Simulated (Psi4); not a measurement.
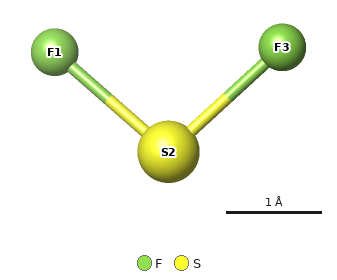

Figure 1. The structure as given in the input (ball-and-stick view, seen at a tilt; atoms are numbered from 1 in the order of the input). Bond lengths as drawn: F–S 1.63 Å.

## Run report: SF$_{2}$, excited-state calculation

The run: excited-state calculation of SF$_{2}$ (sulfur difluoride), SMILES FSF. Method and program: TDA (wB97X)/cc-pVDZ, RKS (Psi4 1.11).

The geometry comes from this level: GFN2-xTB.

### Input file (f2s.in)
```python
memory 1600 MB

molecule molecule1 {
  0 1
  F      0.454740     1.131520     0.375070
  S     -0.626960     0.131720    -0.328340
  F      0.172220    -1.263230    -0.046730
  symmetry c1
}

set basis cc-pVDZ
set puream true
set scf_type pk
set dft_radial_points 99
set dft_spherical_points 590
set save_jk true

from psi4.driver.procrouting.response.scf_response import tdscf_excitations
E, wfn = energy("wb97x", return_wfn=True)
states = tdscf_excitations(wfn, states=4, tda=True)
```

Command:
```bash
psi4 -n 1 f2s.in f2s.out
```

### What the program printed
```
Psi4 1.11 release

   => Loading Basis Set <=

    Name: CC-PVDZ
    Role: ORBITAL
    Keyword: BASIS

         ---------------------------------------------------------
                                   SCF
                              RKS Reference
                        1 Threads,   1525 MiB Core
         ---------------------------------------------------------

  ==> Geometry <==

    Molecular point group: c1
    Full point group: Cs

    Geometry (in Angstrom), charge = 0, multiplicity = 1:

       Center              X                  Y                   Z               Mass
    ------------   -----------------  -----------------  -----------------  -----------------
         F            0.710168423972     1.112385517047     0.000000000000    18.998403162730
         S           -0.576409069980     0.107806545459    -0.000000000000    31.972071174400
         F            0.259860038585    -1.293811214509     0.000000000000    18.998403162730

  Running in c1 symmetry.

  Rotational constants: A =      0.83267  B =      0.29614  C =      0.21845 [cm^-1]
  Rotational constants: A =  24962.88389  B =   8878.05183  C =   6548.92580 [MHz]
  Nuclear repulsion =  110.880898127985262

  Charge       = 0
  Multiplicity = 1
  Electrons    = 34
  Nalpha       = 17
  Nbeta        = 17

  ==> Algorithm <==

  SCF Algorithm Type is PK.
  DIIS enabled.
  MOM disabled.
  Fractional occupation disabled.
  Guess Type is SAD.
  Energy threshold   = 1.00e-06
  Density threshold  = 1.00e-06
  Integral threshold = 1.00e-12

  ==> Primary Basis <==

  Basis Set: CC-PVDZ
    Blend: CC-PVDZ
    Number of shells: 20
    Number of basis functions: 46
    Number of Cartesian functions: 49
    Spherical Harmonics?: true
    Max angular momentum: 2

  ==> DFT Potential <==

   => LibXC <=

    Version 7.1.2

   => Composite Functional: WB97X <=

    wB97X Hyb-GGA Exchange-Correlation Functional

    Deriv               =              1
    GGA                 =           TRUE
    Meta                =          FALSE

    Exchange Hybrid     =           TRUE
    MP2 Hybrid          =          FALSE

   => Exchange-Correlation Functionals <=

    1.0000   wB97X range-separated functional

   => Exact (HF) Exchange <=

    0.8423            HF,LR [omega = 0.3000]
    0.1577               HF

   => LibXC Density Thresholds  <==

    XC_HYB_GGA_XC_WB97X:  1.00E-14

   => Molecular Quadrature <=

    Radial Scheme          =       TREUTLER
    Pruning Scheme         =           NONE
    Nuclear Scheme         =       TREUTLER

    Blocking Scheme        =         OCTREE
    BS radius alpha        =              1
    Pruning alpha          =              1
    Radial Points          =             99
    Spherical Points       =            590
    Total Points           =         165572
    Total Blocks           =           1313
    Max Points             =            256
    Max Functions          =             46
    Weights Tolerance      =       1.00E-15

  ==> Integral Setup <==

  Using in-core PK algorithm.
   Calculation information:
      Number of atoms:                   3
      Number of AO shells:              20
      Number of primitives:             94
      Number of atomic orbitals:        49
      Number of basis functions:        46

      Integral cutoff                 1.00e-12
      Number of threads:                 1

  Performing in-core PK
  Using 1754463 doubles for integral storage.
  We computed 21971 shell quartets total.
  Whereas there are 22155 unique shell quartets.

  Computing range-separated integrals for PK
  We computed 21971 wK shell quartets total.
  Whereas there are 22155 wK unique shell quartets.

  ==> DiskJK: Disk-Based J/K Matrices <==

    J tasked:                  Yes
    K tasked:                  Yes
    wK tasked:                 Yes
    Omega:               3.000E-01
    Memory [MiB]:              949
    Schwarz Cutoff:          1E-12

  Cached 100.0% of DFT collocation blocks in 0.191 [GiB].

  Minimum eigenvalue in the overlap matrix is 3.9564566365E-02.
  Reciprocal condition number of the overlap matrix is 1.4332736557E-02.
    Using symmetric orthogonalization.

  ==> Pre-Iterations <==

  SCF Guess: Superposition of Atomic Densities via on-the-fly atomic UHF (no occupation information).

   -------------------------
    Irrep   Nso     Nmo
   -------------------------
     A         46      46
   -------------------------
    Total      46      46
   -------------------------

  ==> Iterations <==

                        Total Energy        Delta E     RMS |[F,P]|

   @RKS iter SAD:  -597.34838715051728   -5.97348e+02   0.00000e+00
   @RKS iter   1:  -597.71582124318195   -3.67434e-01   7.86354e-03 DIIS/ADIIS
   @RKS iter   2:  -597.72439819769272   -8.57695e-03   7.64687e-03 DIIS/ADIIS
   @RKS iter   3:  -597.76281326295771   -3.84151e-02   1.03088e-03 DIIS/ADIIS
   @RKS iter   4:  -597.76354303853213   -7.29776e-04   1.03683e-04 DIIS/ADIIS
   @RKS iter   5:  -597.76356168596828   -1.86474e-05   2.21069e-05 DIIS
   @RKS iter   6:  -597.76356234233253   -6.56364e-07   5.20189e-06 DIIS
   @RKS iter   7:  -597.76356238383642   -4.15039e-08   8.13320e-07 DIIS
  Energy and wave function converged.

  ==> Post-Iterations <==

   Electrons on quadrature grid:
      Ntotal   =   34.0000004297 ; deviation = 4.297e-07

    Orbital Energies [Eh]
    ---------------------

    Doubly Occupied:

       1A    -89.000374     2A    -24.790148     3A    -24.790069
       4A     -8.164757     5A     -6.132341     6A     -6.127218
       7A     -6.110311     8A     -1.373067     9A     -1.332777
      10A     -0.860815    11A     -0.656045    12A     -0.621639
      13A     -0.602630    14A     -0.551886    15A     -0.535042
      16A     -0.525182    17A     -0.358150

    Virtual:

      18A      0.022848    19A      0.066812    20A      0.525698
      21A      0.541020    22A      0.541544    23A      0.551882
      24A      0.648811    25A      0.660711    26A      0.664770
      27A      0.799912    28A      0.907384    29A      1.257033
      30A      1.305577    31A      1.323444    32A      1.347330
      33A      1.352674    34A      1.415846    35A      2.117711
      36A      2.327080    37A      3.610727    38A      3.639560
      39A      3.641405    40A      3.643787    41A      3.644796
      42A      3.668517    43A      3.680254    44A      3.731759
      45A      3.846090    46A      3.985446

    Final Occupation by Irrep:
              A
    DOCC [    17 ]
    NA   [    17 ]
    NB   [    17 ]

  @RKS Final Energy:  -597.76356238383642

   => Energetics <=

    Nuclear Repulsion Energy =            110.8808981279852617
    One-Electron Energy =               -1048.6122530424904653
    Two-Electron Energy =                 374.7925975853286786
    DFT Exchange-Correlation Energy =     -34.8248050546598265
    Empirical Dispersion Energy =           0.0000000000000000
    VV10 Nonlocal Energy =                  0.0000000000000000
    Total Energy =                       -597.7635623838363017

Computation Completed

Properties will be evaluated at   0.000000,   0.000000,   0.000000 [a0]

Properties computed using the SCF density matrix

 Multipole Moments:

 ------------------------------------------------------------------------------------
     Multipole            Electronic (a.u.)      Nuclear  (a.u.)        Total (a.u.)
 ------------------------------------------------------------------------------------

 L = 1.  Multiply by 2.5417464519 to convert [e a0] to [Debye]
 Dipole X            :          0.3214520           -0.9302913           -0.6088393
 Dipole Y            :         -0.0603173            0.1739936            0.1136763
 Dipole Z            :          0.0000000           -0.0000000            0.0000000
 Magnitude           :                                                    0.6193606

 ------------------------------------------------------------------------------------

	total time  =          4 seconds =       0.07 minutes

******************************************************************************************
**********                               WARNING                                **********
**********       The names of excited state variables changed between 1.5       **********
**********     and 1.6. For a quick solution, remove the symmetry specifier     **********
**********   from the variable name. For full details, see 'Notes on Psivars'   **********
**********                        in the documentation.                         **********
******************************************************************************************

         ---------------------------------------------------------
                         TDSCF excitation energies
         ---------------------------------------------------------

  ==> Options <==

     Residual threshold  : 1.0000e-04
     Initial guess       : denominators
     Reference           : RHF
     Solver type         : TDA (Davidson)

  ==> Requested Excitations <==

      4 singlet states with A symmetry

  ==> Seeking the lowest 4 singlet states with A symmetry

                         Generalized Davidson Solver

  ==> Options <==

    Max number of iterations        = 60
    Eigenvector tolerance           = 1.0000e-04
    Max number of expansion vectors = 800

  => Iterations <=
                           Max[D[value]]     Max[|R|]   # vectors
  DavidsonSolver iter   1:   3.28450e-01  8.63660e-02     16
  DavidsonSolver iter   2:   5.27077e-03  1.67560e-02     20
  DavidsonSolver iter   3:   1.19905e-04  2.16404e-03     24
  DavidsonSolver iter   4:   3.50614e-06  4.96449e-04     28
  DavidsonSolver iter   5:   1.10249e-07  7.11856e-05     32      Converged

******************************************************************************************
**********                               WARNING                                **********
**********  Length-gauge rotatory strengths are **NOT** gauge-origin invariant  **********
******************************************************************************************

                                    Excitation Energy         Total Energy        Oscillator Strength             Rotatory Strength
     #   Sym: GS->ES (Trans)        au              eV              au          au (length)    au (velocity)    au (length)    au (velocity)
    ---- -------------------- --------------- --------------- --------------- --------------- --------------- --------------- ---------------
     1        A->A (1 A)       0.12608         3.43094        -597.63748       0.0000          0.0000          0.0000          0.0000
     2        A->A (1 A)       0.18481         5.02888        -597.57875       0.0105          0.0526         -0.0000         -0.0000
     3        A->A (1 A)       0.31586         8.59500        -597.44770       0.0062          0.0004          0.0000          0.0000
     4        A->A (1 A)       0.32306         8.79080        -597.44051       0.0263          0.0000          0.0000         -0.0000

Contributing excitations
Only contributions with abs(coeff) > 1.00e-01 will be printed:

Excited State    1 (1 A):   0.12608 au   361.37 nm f = 0.0000
  Sums of squares: Xssq =  1.000000e+00
     17a  ->  18a     0.998096 (99.620%)

Excited State    2 (1 A):   0.18481 au   246.54 nm f = 0.0105
  Sums of squares: Xssq =  1.000000e+00
     17a  ->  19a    -0.993142 (98.633%)

Excited State    3 (1 A):   0.31586 au   144.25 nm f = 0.0062
  Sums of squares: Xssq =  1.000000e+00
     12a  ->  19a    -0.150856 ( 2.276%)
     15a  ->  18a    -0.983229 (96.674%)

Excited State    4 (1 A):   0.32306 au   141.04 nm f = 0.0263
  Sums of squares: Xssq =  1.000000e+00
     12a  ->  18a     0.153501 ( 2.356%)
     15a  ->  19a     0.633094 (40.081%)
     16a  ->  18a    -0.752681 (56.653%)

******************************************************************************************
**********                               WARNING                                **********
**********       The names of excited state variables changed between 1.5       **********
**********     and 1.6. For a quick solution, remove the symmetry specifier     **********
**********   from the variable name. For full details, see 'Notes on Psivars'   **********
**********                        in the documentation.                         **********
******************************************************************************************

    Psi4 run time: 0:00:08.40
```

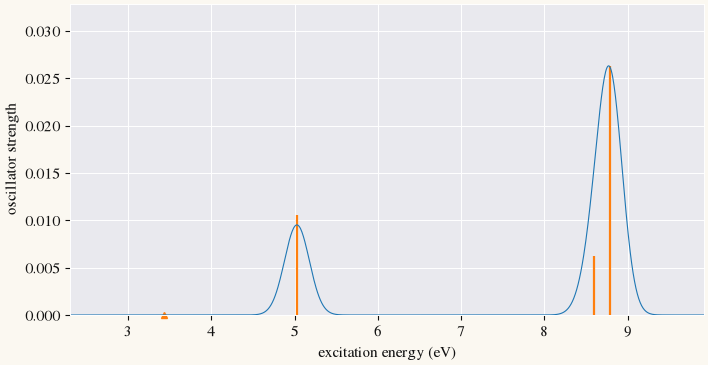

Figure 2. Computed excitations as sticks (degenerate states added up, dark ones marked on the axis), with a Gaussian envelope of 0.35 eV full width at half maximum, scaled to the tallest. Of the 4 states the lowest lies at 3.43 eV (f = 0.000); the strongest line is at 8.79 eV, or 141 nm (f = 0.026).

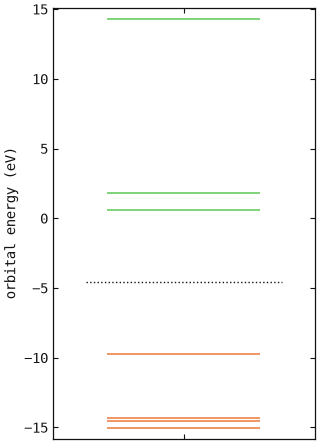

Figure 3. Orbital energies near the frontier; the dotted line parts filled from empty levels, and levels within 0.02 eV of each other stand side by side. Highest filled −9.75 eV, lowest empty 0.62 eV, 10.37 eV apart.

### Results in brief

| quantity | value |
| --- | --- |
| outcome | converged |
| total energy | −597.763562 hartree |
| basis functions | 46 |
| HOMO | −9.75 eV |
| LUMO | 0.62 eV |
| dipole moment | 1.57 D |
| lowest excitation | 3.43 eV |
| hardware | 1 thread of Intel Xeon (Granite Rapids), 16 GiB of memory available, shared host |
| wall time | 9.9 s |
| peak memory | 0.52 GiB |
